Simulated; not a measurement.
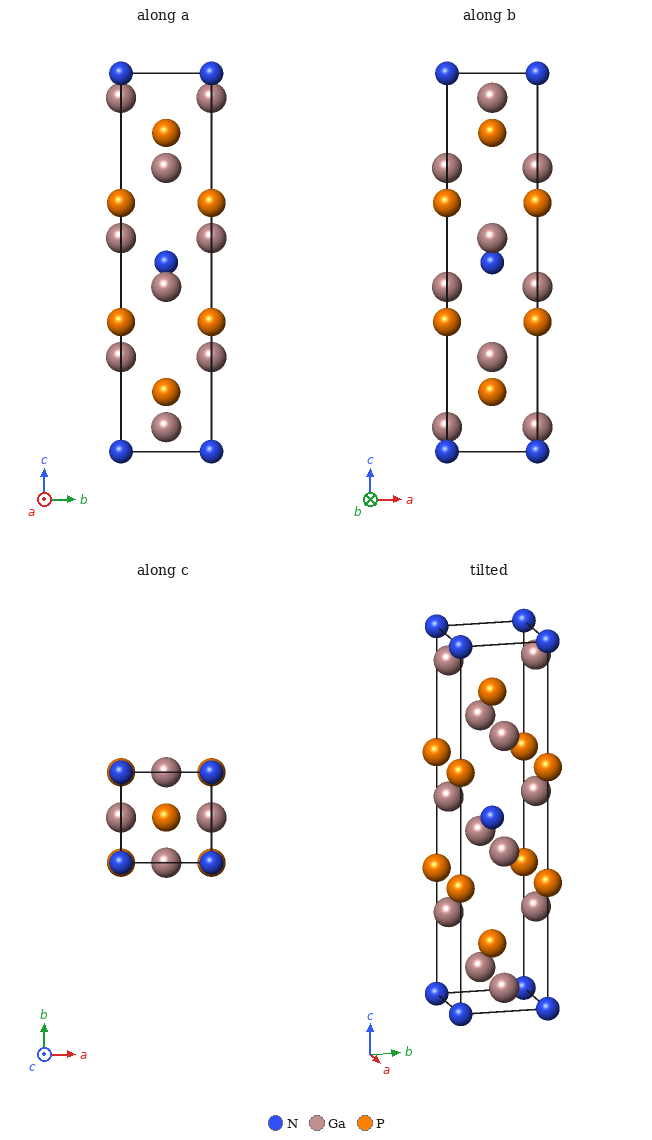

Spheres-only representation of a periodic structure, projected along the a axis, along the b axis, along the c axis and slightly off an axis. Atoms at the boundary of the conventional unit cell (the box) are drawn once for each face, edge or corner they touch.

Lattice parameters: a = 3.6493 Å, b = 3.6493 Å, c = 15.2557 Å, α = 90.000°, β = 90.000°, γ = 90.000°.

Question: From the views, write a CIF with its space group and independent sites, with free fractional coordinates to two decimals.

Answer:
```cif
data_structure
_symmetry_space_group_name_H-M 'I -4 m 2'
_symmetry_Int_Tables_number 119
_cell_length_a 3.6493
_cell_length_b 3.6493
_cell_length_c 15.2557
_cell_angle_alpha 90.000
_cell_angle_beta 90.000
_cell_angle_gamma 90.000
_cell_volume 203.17
loop_
_atom_site_label
_atom_site_type_symbol
_atom_site_symmetry_multiplicity
_atom_site_Wyckoff_symbol
_atom_site_fract_x
_atom_site_fract_y
_atom_site_fract_z
_atom_site_occupancy
N1 N 2 a 0.00 0.00 0.00 1
Ga1 Ga 4 f 0.00 0.50 0.06 1
P1 P 4 e 0.50 0.50 0.16 1
Ga2 Ga 2 d 0.50 0.00 0.25 1
```

The structure was taken from a structure type filled with these elements by a generator (whether the compound takes this form wasn't checked). Earlier steps of the study, as a rule a relaxation of our own, may have changed the cell and positions, so they can lie some per cent off the listed ones. It was run through an electronic-structure code as a DFT input.
